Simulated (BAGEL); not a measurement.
# UHF/6-31G(d) (density fitting with qzvpp-jkfit, spherical functions) run of SiPH3Cl (SMILES [PH][SiH2]Cl)

Aim: the vertical ionisation energy of SiPH3Cl at UHF/6-31G* (density fitting with qzvpp-jkfit, spherical functions), from 2 runs. 

The results are computed with BAGEL 1.2.2.

2 further runs of the same task are left out: 2 set aside as unsound or not needed.

## Step 1: The system as given

SiPH3Cl: 6 atoms, total charge 0, spin state doublet. SMILES: `[PH][SiH2]Cl`. The coordinates come from a GFN2-xTB relaxation. This is one conformer, not always the lowest.

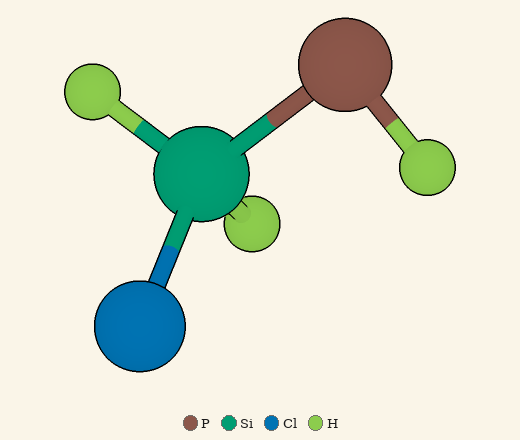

The structure, seen from a chosen angle (phosphorus brown, silicon teal, chlorine blue, hydrogen green).

## Step 2: A single-point energy at UHF/6-31G(d) (density fitting with qzvpp-jkfit, spherical functions)

The input, input.json:

```json
{ "bagel": [

{
  "title": "molecule",
  "basis": "6-31gs.json",
  "df_basis": "qzvpp-jkfit",
  "angstrom": true,
  "geometry": [
    { "atom": "P", "xyz": [      -1.339730,      -1.164950,      -0.165130 ] },
    { "atom": "Si", "xyz": [       0.470670,       0.053950,       0.283950 ] },
    { "atom": "Cl", "xyz": [      -0.004750,       2.023370,       0.399910 ] },
    { "atom": "H", "xyz": [      -1.621900,      -0.494180,      -1.352200 ] },
    { "atom": "H", "xyz": [       1.500480,      -0.061210,      -0.748210 ] },
    { "atom": "H", "xyz": [       0.995240,      -0.356970,       1.581680 ] }
  ]
},

{
  "title": "uhf",
  "nopen": 1
},

{
  "title": "print",
  "file": "orbitals.molden",
  "orbitals": true
}

]}
```

The basis set 6-31G* is read from a file made from the Basis Set Exchange's data (not shown).

On the command line:

```
$ BAGEL_NUM_THREADS=1 BAGEL input.json > input.out
```

The program printed:

```text
* using 1 threads per process

  ===============================================================
  ===============================================================

  *** Geometry ***

  { "atom" : "P", "xyz" : [     -2.531723,     -2.201436,     -0.312050 ] },
  { "atom" : "Si", "xyz" : [      0.889437,      0.101951,      0.536588 ] },
  { "atom" : "Cl", "xyz" : [     -0.008976,      3.823615,      0.755720 ] },
  { "atom" : "H", "xyz" : [     -3.064947,     -0.933865,     -2.555288 ] },
  { "atom" : "H", "xyz" : [      2.835496,     -0.115670,     -1.413912 ] },
  { "atom" : "H", "xyz" : [      1.880731,     -0.674576,      2.988942 ] },

  Number of auxiliary basis functions:      438

  Since a DF basis is specified, we compute 2- and 3-index integrals:
    o Being stored without compression. Storage requirement is 0.013 GB

  Number of basis functions:       60
  Number of electrons      :       49

    * METHOD: MOLECULE                             0.17

  *** Open-shell HF ***

  === Nuclear Repulsion ===
   183.6982006641

      * DIIS with orbital gradients will be used.

  === UHF iteration (6-31gs.json) ===
      0      -1090.82653624          0.01956159           0.07
      1      -1090.88151983          0.00695799           0.08
      2      -1090.88864890          0.00264645           0.07
      3      -1090.88972251          0.00076167           0.07
      4      -1090.88994993          0.00012133           0.07
      5      -1090.88997000          0.00006424           0.07
      6      -1090.88997631          0.00004390           0.08
      7      -1090.88997969          0.00002870           0.07
      8      -1090.88998144          0.00000884           0.07
      9      -1090.88998163          0.00000252           0.07
     10      -1090.88998167          0.00000083           0.08
     11      -1090.88998169          0.00000039           0.07
     12      -1090.88998169          0.00000018           0.07
     13      -1090.88998170          0.00000009           0.07
     14      -1090.88998170          0.00000004           0.07
     15      -1090.88998170          0.00000002           0.07
     16      -1090.88998170          0.00000001           0.07
     17      -1090.88998170          0.00000001           0.07
    * SCF iteration converged.

    * S^2 (UHF) is 0.7615

    * Permanent dipole moment:
           (   -0.288026,     0.425444,     0.227013) a.u.

    * METHOD: UHF                                  1.45

    * METHOD: PRINT                                0.01

  ===============================================================
```

It took 1.8 s on 1 thread of Arm Neoverse V1, shared host.

## Step 3: The singlet cation, same level

The input, job.json:

```json
{ "bagel" : [

{
  "title" : "molecule",
  "basis" : "6-31gs.json",
  "df_basis" : "qzvpp-jkfit",
  "angstrom" : true,
  "geometry" : [
    { "atom" : "P", "xyz" : [      -1.339730,      -1.164950,      -0.165130 ] },
    { "atom" : "Si", "xyz" : [       0.470670,       0.053950,       0.283950 ] },
    { "atom" : "Cl", "xyz" : [      -0.004750,       2.023370,       0.399910 ] },
    { "atom" : "H", "xyz" : [      -1.621900,      -0.494180,      -1.352200 ] },
    { "atom" : "H", "xyz" : [       1.500480,      -0.061210,      -0.748210 ] },
    { "atom" : "H", "xyz" : [       0.995240,      -0.356970,       1.581680 ] }
  ]
},

{ "title" : "hf", "charge" : 1 },

{ "title" : "print", "file" : "orbitals.molden", "orbitals" : true }

]}
```

The basis set 6-31G* is read from a file made from the Basis Set Exchange's data (not shown).

On the command line:

```
$ BAGEL_NUM_THREADS=1 BAGEL job.json > job.out
```

The program printed:

```text
* using 1 threads per process

  ===============================================================
  ===============================================================

  *** Geometry ***

  { "atom" : "P", "xyz" : [     -2.531723,     -2.201436,     -0.312050 ] },
  { "atom" : "Si", "xyz" : [      0.889437,      0.101951,      0.536588 ] },
  { "atom" : "Cl", "xyz" : [     -0.008976,      3.823615,      0.755720 ] },
  { "atom" : "H", "xyz" : [     -3.064947,     -0.933865,     -2.555288 ] },
  { "atom" : "H", "xyz" : [      2.835496,     -0.115670,     -1.413912 ] },
  { "atom" : "H", "xyz" : [      1.880731,     -0.674576,      2.988942 ] },

  Number of auxiliary basis functions:      438

  Since a DF basis is specified, we compute 2- and 3-index integrals:
    o Being stored without compression. Storage requirement is 0.013 GB

  Number of basis functions:       60
  Number of electrons      :       49

    * METHOD: MOLECULE                             0.17

  *** RHF ***

  === Nuclear Repulsion ===
   183.6982006641

      * DIIS with orbital gradients will be used.

  === RHF iteration (6-31gs.json) ===
      0      -1090.44692594          0.01259136           0.04
      1      -1090.53396379          0.00460218           0.04
      2      -1090.54446666          0.00127603           0.04
      3      -1090.54566198          0.00028677           0.04
      4      -1090.54574979          0.00011791           0.04
      5      -1090.54577176          0.00006341           0.04
      6      -1090.54578086          0.00003910           0.04
      7      -1090.54578598          0.00001594           0.04
      8      -1090.54578682          0.00000588           0.04
      9      -1090.54578691          0.00000252           0.04
     10      -1090.54578692          0.00000103           0.04
     11      -1090.54578692          0.00000043           0.04
     12      -1090.54578692          0.00000021           0.04
     13      -1090.54578692          0.00000009           0.04
     14      -1090.54578692          0.00000006           0.04
     15      -1090.54578692          0.00000004           0.04
     16      -1090.54578692          0.00000002           0.04
     17      -1090.54578692          0.00000001           0.04
    * SCF iteration converged.

    * Permanent dipole moment:
           (    0.898287,     2.323814,     0.760179) a.u.

    * METHOD: HF                                   0.78

    * METHOD: PRINT                                0.01

  ===============================================================
```

It took 1.1 s on 1 thread of Arm Neoverse V1, shared host.

## Step 4: Results

Level: UHF/6-31G* (density fitting with qzvpp-jkfit, spherical functions).

| quantity | value |
| --- | --- |
| doublet SiPH3Cl: total energy | -1090.88998 Eh |
| doublet SiPH3Cl: dipole moment | 1.43 D |
| doublet SiPH3Cl: ⟨S²⟩ | 0.761 |
| singlet cation: total energy | -1090.54579 Eh |
| singlet cation: HOMO energy | -17.04 eV |
| singlet cation: LUMO energy | -8.31 eV |
| singlet cation: HOMO–LUMO gap | 8.73 eV |
| vertical ionisation energy (to the singlet cation) | 9.366 eV |

Removing an electron at fixed nuclei costs 9.37 eV (216 kcal/mol). Only the singlet of the ionised species was computed; a triplet could lie lower.
